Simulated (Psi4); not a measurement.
Run report: ZnHBr, property calculation

- system: ZnHBr, SMILES [ZnH][Br]
- method: B3LYP/cc-pVDZ, RKS (Psi4 1.11)

The run did not end well. The geometry comes from this level: PBE0-D4/def2-TZVP.

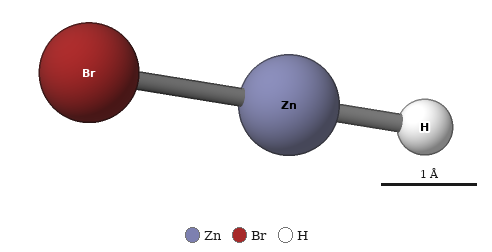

The input geometry (ball-and-stick view, seen at a tilt). Sticks mark near contacts.

### Input file (input.in)
```
memory 1.6 GB

molecule m {
  0 1
  Zn    -0.193800    -0.111300    -0.118200
  Br     1.589400     0.729900     0.948500
  H     -1.406500    -0.683300    -0.843500
  units angstrom
  symmetry c1
}

set {
  reference            rks
  puream               true
  scf_type             cd
  dft_radial_points    99
  dft_spherical_points 590
  cholesky_tolerance   0.001
}

result, w = energy("b3lyp/cc-pVDZ", return_wfn=True)
oeprop(w, "DIPOLE", "QUADRUPOLE", "MULLIKEN_CHARGES", "LOWDIN_CHARGES")
print_variables()
```

Run as:
```bash
psi4 input.in input.out -n 1
```

### Log
```
Psi4 1.11 release

   => Loading Basis Set <=

    Name: CC-PVDZ
    Role: ORBITAL
    Keyword: BASIS

         ---------------------------------------------------------
                                   SCF
                              RKS Reference
                        1 Threads,   1525 MiB Core
         ---------------------------------------------------------

  ==> Geometry <==

    Molecular point group: c1
    Full point group: C1

    Geometry (in Angstrom), charge = 0, multiplicity = 1:

       Center              X                  Y                   Z               Mass
    ------------   -----------------  -----------------  -----------------  -----------------
         ZN          -0.000000472017    -0.000000696170    -1.219112177231    63.929142010000
         BR          -0.000000472017    -0.000000696170     1.022598903618    78.918337600000
         H            0.000066902886     0.000098673947    -2.743541698588     1.007825032230

  Running in c1 symmetry.

  Rotational constants: A = 1218956656.49579  B =      0.09106  C =      0.09106 [cm^-1]
  Rotational constants: A = 36543401224633.60156  B =   2729.93101  C =   2729.93101 [MHz]
  Nuclear repulsion =  263.194240811802160

  Charge       = 0
  Multiplicity = 1
  Electrons    = 66
  Nalpha       = 33
  Nbeta        = 33

  ==> Algorithm <==

  SCF Algorithm Type is CD.
  DIIS enabled.
  MOM disabled.
  Fractional occupation disabled.
  Guess Type is SAD.
  Energy threshold   = 1.00e-06
  Density threshold  = 1.00e-06
  Integral threshold = 1.00e-12

  ==> Primary Basis <==

  Basis Set: CC-PVDZ
    Blend: CC-PVDZ
    Number of shells: 29
    Number of basis functions: 75
    Number of Cartesian functions: 83
    Spherical Harmonics?: true
    Max angular momentum: 3

  ==> DFT Potential <==

   => LibXC <=

    Version 7.1.2

   => Composite Functional: B3LYP <=

    B3LYP Hyb-GGA Exchange-Correlation Functional

    Deriv               =              1
    GGA                 =           TRUE
    Meta                =          FALSE

    Exchange Hybrid     =           TRUE
    MP2 Hybrid          =          FALSE

   => Exchange Functionals <=

    0.0800   Slater exchange
    0.7200         Becke 88

   => Exact (HF) Exchange <=

    0.2000               HF

   => Correlation Functionals <=

    0.1900   Vosko, Wilk & Nusair (VWN5_RPA)
    0.8100   Lee, Yang & Parr

   => LibXC Density Thresholds  <==

    XC_HYB_GGA_XC_B3LYP:  1.00E-15

   => Molecular Quadrature <=

    Radial Scheme          =       TREUTLER
    Pruning Scheme         =           NONE
    Nuclear Scheme         =       TREUTLER

    Blocking Scheme        =         OCTREE
    BS radius alpha        =              1
    Pruning alpha          =              1
    Radial Points          =             99
    Spherical Points       =            590
    Total Points           =         166727
    Total Blocks           =           1341
    Max Points             =            256
    Max Functions          =             75
    Weights Tolerance      =       1.00E-15

  ==> Integral Setup <==
```

### Outcome

| quantity | value |
| --- | --- |
| outcome | stopped at the time limit |
| hardware | 1 thread of AMD EPYC (Zen 3), 64 GiB of memory available, shared host |
| wall time | 90 s |
| peak memory | 0.96 GiB |

### What went wrong

The run was cut off by its time limit, so the output is incomplete.
